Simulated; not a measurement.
# Ti on the B site in BAs: how the atoms around it move

Ti on the B site in BAs, a crystal with space group F4̄3m: charge state −1, in a supercell of 54 atoms. The atoms were relaxed with r²SCAN.

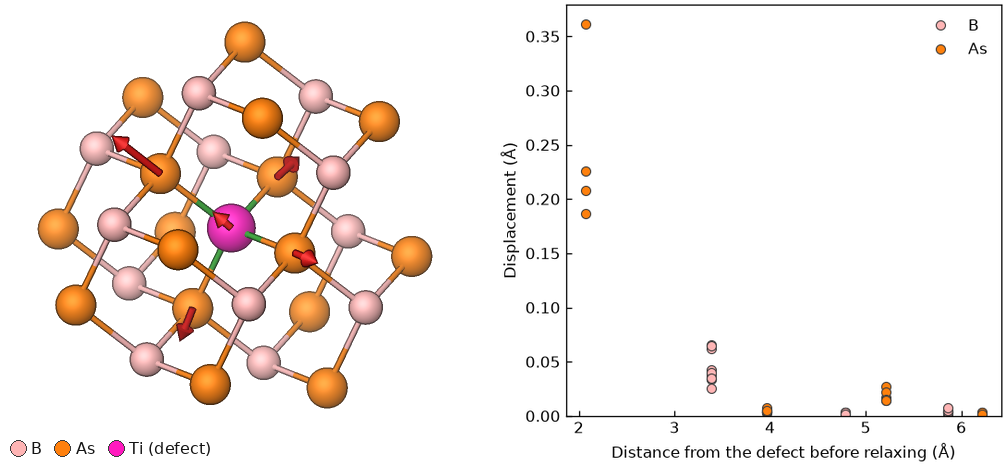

Left: the surroundings of the defect before relaxing, with arrows 4 times as long as the displacements. Right: how far each other atom moves.

The nearest neighbours of the Ti atom are four As. Their distance from it grows from 2.07 to 2.32 Å on average. Ti itself leaves the site's centre by 0.14 Å. The largest displacement of another atom is 0.36 Å; beyond 5.1 Å, half the shortest distance between a defect and its periodic image, no atom moves by more than 0.03 Å.

Run time: 15 min on 8 threads of Arm Neoverse V1, shared host (relaxation of atoms, r2SCAN, TiB26As27, 54 atoms, charge -1, k-mesh 2×2×2, cutoff 500 eV).
